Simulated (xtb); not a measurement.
**Run report: C2H2P3 (charge −1), calculation of the molecule and its ions**

- system: C2H2P3, charge −1
- method: GFN1-xTB, ALPB solvent methanol (xtb 6.7.1 later snapshot)

The geometry was optimised with GFN1-xTB/ALPB(methanol).

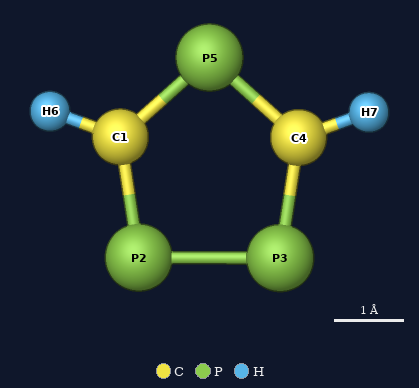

Figure 1. The structure (ball-and-stick view, seen on its broad side; atoms are numbered from 1 in the order of the input). Bond lengths as drawn: C–H 1.09 Å, C–P 1.74 to 1.77 Å and P–P 2.06 Å.

## The input (geom.xyz)
```
7

C     -0.87153900     0.66861700     0.73298600
P      0.09543800    -0.36118600     1.79829500
P      1.31145000    -1.23019900     0.37592100
C      0.66005900    -0.42822200    -1.06048100
P     -0.64175300     0.72543700    -0.99162000
H     -1.64653100     1.29412900     1.17683500
H      1.09287700    -0.66858600    -2.03194600
```

Machine: 1 thread of Arm Neoverse V2, 112 GiB of memory available, shared host.

Command:
```bash
xtb geom.xyz --vipea --gfn 2 --alpb methanol -c -1 --parallel 1 | tee geom.out
```

## Log
```
* xtb version 6.7.1
   ID    Z sym.   atoms
    1    6 C      1, 4
    2   15 P      2, 3, 5
    3    1 H      6, 7

           -------------------------------------------------
          |                Calculation Setup                |
           -------------------------------------------------

          program call               : xtb geom.xyz --vipea --gfn 2 --alpb methanol -c -1 --parallel 1
          coordinate file            : geom.xyz
          omp threads                :                     1

           -------------------------------------------------
          |                 G F N 1 - x T B                 |
           -------------------------------------------------

      * Hamiltonian:
        H0-scaling (s, p, d)           1.850000    2.250000    2.000000
        zeta-weighting                 0.000000
      * Dispersion:
        s8                             2.400000
        a1                             0.630000
        a2                             5.000000
        s9                             0.000000
      * Repulsion:
        kExp                           1.500000
        rExp                           1.000000
      * Coulomb:
        alpha                          2.000000
        third order                    atomic
        anisotropic                    false
      * Halogen bond correction:
        rad-scale                      1.300000
        damping                        0.440000

      * Solvation model:               ALPB
        Solvent                        methanol
        Parameter file                 internal GFN1-xTB/ALPB
        Dielectric constant                3.2700E+01
        Reference state                gsolv [1 M gas/solution]
        Free energy shift                  4.3754E-03 Eh       2.7456E+00 kcal/mol
        Temperature                        2.9815E+02 K
        Density                            7.9200E-01 kg/L
        Solvent mass                       3.2040E+01 g/mol
        Interaction kernel             P16
        Born radius scaling (c1)           1.7266E+00
        Born radii integrator          GBOBC
        Born offset                        0.0000E+00 a0       0.0000E+00 AA
        H-bond correction              true
        Ion screening                  false
        Surface tension                    1.0000E-05 Eh       1.5569E+01 dyn/cm
        Grid points                               230 per atom

          ...................................................
          :                      SETUP                      :
          :.................................................:
          :  # basis functions                  42          :
          :  # atomic orbitals                  39          :
          :  # shells                           17          :
          :  # electrons                        26          :
          :  # halogen bonds                     0          :
          :  max. iterations                   250          :
          :  Hamiltonian                  GFN1-xTB          :
          :  restarted?                      false          :
          :  GBSA solvation                   true          :
          :  PC potential                    false          :
          :  electronic temp.          300.0000000     K    :
          :  accuracy                    1.0000000          :
          :  -> integral cutoff          0.2500000E+02      :
          :  -> integral neglect         0.1000000E-07      :
          :  -> SCF convergence          0.1000000E-05 Eh   :
          :  -> wf. convergence          0.2000000E-04 e    :
          :  Broyden damping             0.4000000          :
          :  net charge                         -1          :
          :  unpaired electrons                  0          :
          ...................................................

 iter      E             dE          RMSdq      gap      omega  full diag
   1    -13.4968885 -0.134969E+02  0.891E+00    2.70       0.0  T
   2    -13.5224658 -0.255773E-01  0.461E+00    2.85       1.0  T
   3    -13.4735065  0.489593E-01  0.320E+00    2.52       1.0  T
   4    -13.5029936 -0.294870E-01  0.130E+00    2.72       1.0  T
   5    -13.5335813 -0.305878E-01  0.184E-01    2.73       1.0  T
   6    -13.5337802 -0.198836E-03  0.685E-02    2.75       1.0  T
   7    -13.5338652 -0.849799E-04  0.158E-02    2.74       2.4  T
   8    -13.5338684 -0.326729E-05  0.216E-03    2.74      17.5  T
   9    -13.5338685 -0.490688E-07  0.946E-04    2.74      39.9  T
  10    -13.5338685 -0.874185E-08  0.346E-05    2.74    1092.1  T
  11    -13.5338685 -0.149925E-10  0.218E-06    2.74   17322.7  T

   *** convergence criteria satisfied after 11 iterations ***

         #    Occupation            Energy/Eh            Energy/eV
      -------------------------------------------------------------
         1        2.0000           -0.6293071             -17.1243
       ...           ...                  ...                  ...
         7        2.0000           -0.3676140             -10.0033
         8        2.0000           -0.3416646              -9.2972
         9        2.0000           -0.3274433              -8.9102
        10        2.0000           -0.3257509              -8.8641
        11        2.0000           -0.2849808              -7.7547
        12        2.0000           -0.2700847              -7.3494
        13        2.0000           -0.2584278              -7.0322 (HOMO)
        14                         -0.1575802              -4.2880 (LUMO)
        15                         -0.1468693              -3.9965
        16                         -0.0824551              -2.2437
        17                         -0.0661649              -1.8004
        18                         -0.0437171              -1.1896
       ...                                ...                  ...
        39                          1.5412300              41.9390
      -------------------------------------------------------------
                  HL-Gap            0.1008477 Eh            2.7442 eV
             Fermi-level           -0.2080040 Eh           -5.6601 eV

 SCC (total)                   0 d,  0 h,  0 min,  0.007 sec
 SCC setup                      ...        0 min,  0.000 sec (  2.237%)
 Dispersion                     ...        0 min,  0.000 sec (  0.204%)
 classical contributions        ...        0 min,  0.000 sec (  0.057%)
 integral evaluation            ...        0 min,  0.002 sec ( 22.839%)
 iterations                     ...        0 min,  0.003 sec ( 37.833%)
 molecular gradient             ...        0 min,  0.002 sec ( 35.535%)
 printout                       ...        0 min,  0.000 sec (  1.179%)

         :::::::::::::::::::::::::::::::::::::::::::::::::::::
         ::                     SUMMARY                     ::
         :::::::::::::::::::::::::::::::::::::::::::::::::::::
         :: total energy             -13.418839849564 Eh    ::
         :: w/o Gsasa/hb/shift       -13.409684935635 Eh    ::
         :: gradient norm              0.000293084265 Eh/a0 ::
         :: HOMO-LUMO gap              2.744205268783 eV    ::
         ::.................................................::
         :: SCC energy               -13.533868489040 Eh    ::
         :: -> electrostatic           0.122230069707 Eh    ::
         :: -> Gsolv                  -0.079781535774 Eh    ::
         ::    -> Gelec               -0.070626621844 Eh    ::
         ::    -> Gsasa               -0.012797556833 Eh    ::
         ::    -> Ghb                 -0.000732748469 Eh    ::
         ::    -> Gshift               0.004375391373 Eh    ::
         :: repulsion energy           0.119126536220 Eh    ::
         :: dispersion energy         -0.004097896744 Eh    ::
         :: halogen bond corr.         0.000000000000 Eh    ::
         :: add. restraining           0.000000000000 Eh    ::
         :: total charge              -1.000000000000 e     ::
         :::::::::::::::::::::::::::::::::::::::::::::::::::::

           -------------------------------------------------
          |        vertical delta SCC IP calculation        |
           -------------------------------------------------

 iter      E             dE          RMSdq      gap      omega  full diag
   1    -13.1861809 -0.131862E+02  0.203E+00    2.74       0.0  T
   2    -13.1970738 -0.108929E-01  0.165E+00    2.76       1.0  T
   3    -13.2071749 -0.101011E-01  0.965E-01    2.82       1.0  T
   4    -13.1955942  0.115807E-01  0.105E+00    2.61       1.0  T
   5    -13.2142307 -0.186365E-01  0.352E-01    2.73       1.0  T
   6    -13.2144618 -0.231059E-03  0.681E-02    2.74       1.0  T
   7    -13.2145135 -0.516951E-04  0.221E-02    2.73       1.7  T
   8    -13.2145181 -0.455749E-05  0.136E-02    2.73       2.8  T
   9    -13.2145188 -0.754683E-06  0.404E-03    2.73       9.4  T
  10    -13.2145190 -0.201815E-06  0.169E-04    2.73     223.8  T
  11    -13.2145190 -0.229690E-09  0.431E-05    2.73     877.1  T
     SCC iter.                  ...        0 min,  0.002 sec
     gradient                   ...        0 min,  0.002 sec
------------------------------------------------------------------------
empirical IP shift (eV):    4.8455
delta SCC IP (eV):    3.8444
------------------------------------------------------------------------
           -------------------------------------------------
          |        vertical delta SCC EA calculation        |
           -------------------------------------------------

 iter      E             dE          RMSdq      gap      omega  full diag
   1    -13.5463781 -0.135464E+02  0.352E+00    0.44       0.0  T
   2    -13.4634694  0.829086E-01  0.389E+00    0.73       1.0  T
   3    -13.5349835 -0.715141E-01  0.299E+00    0.68       1.0  T
   4    -13.6236973 -0.887138E-01  0.132E+00    0.00       1.0  T
   5    -13.6154391  0.825824E-02  0.117E+00    0.19       1.0  T
   6    -13.6017458  0.136933E-01  0.142E+00    0.06       1.0  T
   7    -13.6303058 -0.285600E-01  0.226E-01    0.05       1.0  T
   8    -13.6303611 -0.553430E-04  0.186E-01    0.05       1.0  T
   9    -13.6305754 -0.214266E-03  0.624E-02    0.04       1.0  T
  10    -13.6305890 -0.136256E-04  0.297E-02    0.04       1.3  T
  11    -13.6305979 -0.888360E-05  0.141E-02    0.04       2.7  T
  12    -13.6306000 -0.211732E-05  0.624E-03    0.04       6.1  T
  13    -13.6306005 -0.484713E-06  0.174E-03    0.04      21.7  T
  14    -13.6306005 -0.326547E-07  0.774E-04    0.04      48.8  T
  15    -13.6306005 -0.784414E-08  0.137E-04    0.04     275.8  T
  16    -13.6306006 -0.253038E-09  0.996E-07    0.04   37961.6  T
     SCC iter.                  ...        0 min,  0.003 sec
     gradient                   ...        0 min,  0.002 sec
------------------------------------------------------------------------
empirical EA shift (eV):    4.8455
delta SCC EA (eV):   -2.2133
------------------------------------------------------------------------
           -------------------------------------------------
          |                Property Printout                |
           -------------------------------------------------

    * Orbital Energies and Occupations

         #    Occupation            Energy/Eh            Energy/eV
      -------------------------------------------------------------
         1        2.0000           -0.5014490             -13.6451
         2        2.0000           -0.4903427             -13.3429
         3        2.0000           -0.4425105             -12.0413
         4        2.0000           -0.3910232             -10.6403
         5        2.0000           -0.3874621             -10.5434
         6        2.0000           -0.2892364              -7.8705
         7        2.0000           -0.2678994              -7.2899
         8        2.0000           -0.2330549              -6.3417
         9        2.0000           -0.2140162              -5.8237
        10        2.0000           -0.2135473              -5.8109
        11        2.0000           -0.1778022              -4.8382
        12        2.0000           -0.1527004              -4.1552
        13        2.0000           -0.1413258              -3.8457
        14        0.6977           -0.0381189              -1.0373 (HOMO)
        15        0.3023           -0.0365301              -0.9940 (LUMO)
        16                          0.0200480               0.5455
        17                          0.0472157               1.2848
        18                          0.0793429               2.1590
        19                          0.0807771               2.1981
        20                          0.1001559               2.7254
        21                          0.1453160               3.9542
        22                          0.1538023               4.1852
        23                          0.2470541               6.7227
        24                          0.2486014               6.7648
        25                          0.2680899               7.2951
       ...                                ...                  ...
        39                          1.6703387              45.4522
      -------------------------------------------------------------
                  HL-Gap            0.0015888 Eh            0.0432 eV
             Fermi-level           -0.0635234 Eh           -1.7286 eV

  Mulliken/CM5 charges         n(s)   n(p)   n(d)
     1     -0.44226 -0.41136   1.082  3.360  0.000
     2     -0.31420 -0.35916   1.784  3.375  0.155
     3     -0.31422 -0.35917   1.784  3.375  0.155
     4     -0.44239 -0.41150   1.082  3.361  0.000
     5     -0.18853 -0.27997   1.800  3.222  0.167
     6     -0.14920 -0.08942   1.149  0.000  0.000
     7     -0.14920 -0.08942   1.149  0.000  0.000

Wiberg/Mayer (AO) data.
largest (>0.10) Wiberg bond orders for each atom

 ---------------------------------------------------------------------------
     #   Z sym  total        # sym  WBO       # sym  WBO       # sym  WBO
 ---------------------------------------------------------------------------
     1   6      3.679 --     5      1.381     2      1.212     6      0.984
     2  15      2.973 --     3      1.587     1      1.212     5      0.118
     3  15      2.972 --     2      1.587     4      1.211     5      0.118
     4   6      3.679 --     5      1.381     3      1.211     7      0.984
     5  15      3.016 --     1      1.381     4      1.381     2      0.118
                             3      0.118
     6   1      1.023 --     1      0.984
     7   1      1.023 --     4      0.984
 ---------------------------------------------------------------------------

Topologies differ in total number of bonds
Writing topology from bond orders to xtbtopo.mol

 dipole moment from electron density (au)
     X       Y       Z
  -0.5593   0.6308  -0.8628  total (Debye):    3.066

           -------------------------------------------------
          | TOTAL ENERGY              -13.515571910589 Eh   |
          | GRADIENT NORM               0.064013136029 Eh/α |
          | HOMO-LUMO GAP               0.043233976860 eV   |
           -------------------------------------------------

------------------------------------------------------------------------
------------------------------------------------------------------------
 total:
 *  cpu-time:     0 d,  0 h,  0 min,  0.025 sec
 * ratio c/w:     1.000 speedup
 SCF:
 *  cpu-time:     0 d,  0 h,  0 min,  0.021 sec
 * ratio c/w:     1.000 speedup
```

## Standard error
```
normal termination of xtb
```

## Results in brief

- outcome: converged
- electrons treated: 26
- total energy: −13.418840 hartree
- dispersion energy: −0.004098 hartree
- solvation energy: −0.079782 hartree
- basis functions: 42
- peak memory: 0.076 GiB
